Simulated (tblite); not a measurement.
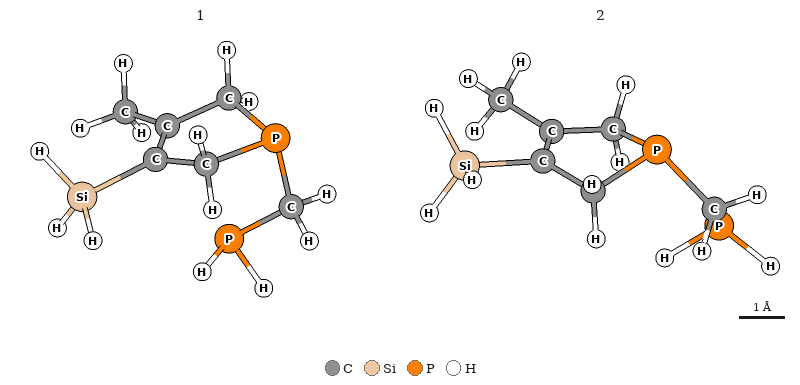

Two geometries of C$_{6}$H$_{14}$P$_{2}$Si, drawn at one scale. One is the start of a relaxation, the other its converged end. The picture is a ball-and-stick view, seen from a free direction.

The calculation used GFN2-xTB geometry optimisation, gas phase (tblite 0.8.0). 

> Which geometry has the lower energy?

Structure 1 is the relaxed one. The atom that moves furthest after the best rigid fit is an H atom (2.43 Å). Largest moves by element: H 2.43 Å, P 2.06 Å, C 0.92 Å, Si 0.87 Å. Some distances before and after: H–P 1.469 → 1.402 Å, C–C 1.279 → 1.335 Å, C–C 1.461 → 1.504 Å, C–C 1.523 → 1.491 Å. Among the angles between lasting bonds that change: H–P–H 108.2° → 91.6°, C–P–H 106.9° → 92.9°, C–P–C 111.1° → 97.6°. Among other motions, torsion angles change about C–P by about 55°, C–P by about 55°, C–P by about 50°. Over 199 geometry steps the energy falls by 1.480 eV.
